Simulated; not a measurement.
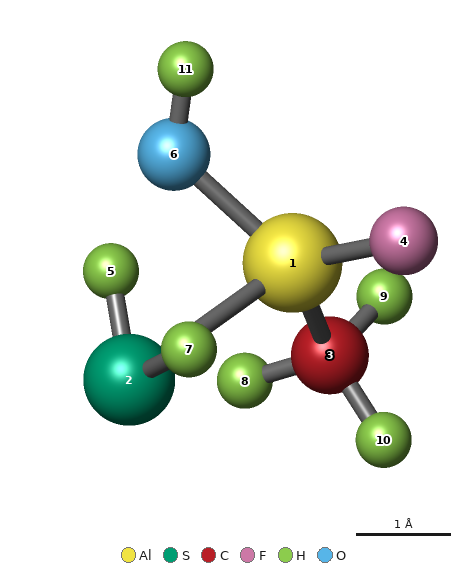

CH₆AlFOS (started from a transition state, displaced along its imaginary mode), before the relaxation. Style: ball-and-stick. Shown from a free direction.

Computed with RKS PBE0-D4/def2-TZVP.

Input file:
```yaml
crystal:
  periodic: [false, false, false]
  atoms:
    - {symbol: Al, position_ang: [-0.129405, -0.282631, 0.385329]}
    - {symbol: S, position_ang: [1.176706, 1.872835, 0.041289]}
    - {symbol: C, position_ang: [-1.502324, -0.434932, -0.981860]}
    - {symbol: F, position_ang: [-0.565284, -0.143346, 1.998238]}
    - {symbol: H, position_ang: [1.770317, 0.805046, 0.092837]}
    - {symbol: O, position_ang: [1.465795, -0.895305, 0.139326]}
    - {symbol: H, position_ang: [1.222650, 2.061480, 1.372907]}
    - {symbol: H, position_ang: [-1.087701, -0.282288, -1.981669]}
    - {symbol: H, position_ang: [-1.916828, -1.443835, -0.960957]}
    - {symbol: H, position_ang: [-2.330904, 0.259036, -0.844531]}
    - {symbol: H, position_ang: [1.896978, -1.516061, 0.739091]}
basis:
  gaussian: {orbitals: def2-TZVP}
hamiltonian: {xc: pbe0, dispersion: d4}
relax: {f_tol: 0.005, max_steps: 200}
```

Run as
```bash
dft run in.yaml --threads 8 --pin off --events-out ev --progress --plain --max-ram 19148MiB
```

Predict the outcome.

Over 28 accepted moves (32 points after the start) the energy falls by 13.0 kcal/mol. The largest force component goes from 4.8 to 0.0035 eV/Å. The line search rejected the trial steps at points 15, 28, 29, 31 of the run, counted from 0. The atom that moves furthest after the best rigid fit is H5 (0.81 Å). Largest moves by element: H 0.81 Å, O 0.42 Å, S 0.33 Å, Al 0.14 Å, C 0.04 Å, F 0.02 Å. Among the contacts that change: S2–H5 1.223 → 1.344 Å, Al1–S2 2.544 → 2.590 Å, Al1–O6 1.726 → 1.712 Å, O6–H11 0.965 → 0.955 Å. Bond angles that change, for instance: Al1–S2–H5 60.2° → 91.8°, S2–Al1–O6 78.9° → 97.4°, S2–Al1–F4 101.1° → 92.9°. Among other motions, groups turn about Al1–O6 by about 25°.

Final geometry:

```xyz
11

Al   -0.1136   -0.4230    0.4090
S     0.8775    1.9557    0.1476
C    -1.4695   -0.4525   -0.9784
F    -0.5514   -0.1567    2.0009
H     2.0498    1.4650   -0.2904
O     1.3410   -1.2946    0.1710
H     1.2765    1.9582    1.4308
H    -1.0262   -0.3549   -1.9738
H    -2.0215   -1.3974   -0.9669
H    -2.2002    0.3515   -0.8550
H     1.8376   -1.6513    0.9052
```

The end point in the same view:

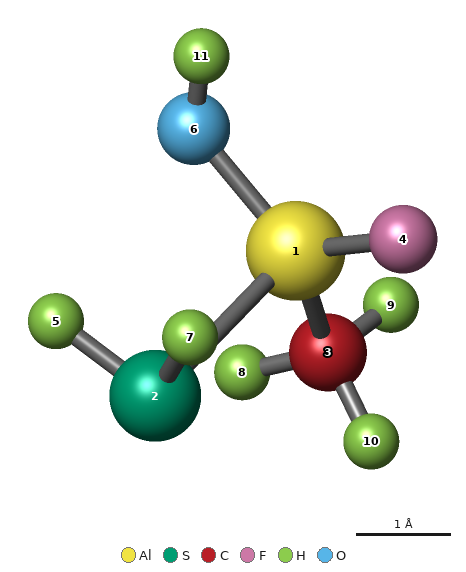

Run time: the PBE0-D4/def2-TZVP run behind this (11 atoms in its input) took 35 s on 8 threads of Intel Xeon 6975P-C. The host was shared with other jobs. The program was a development build.
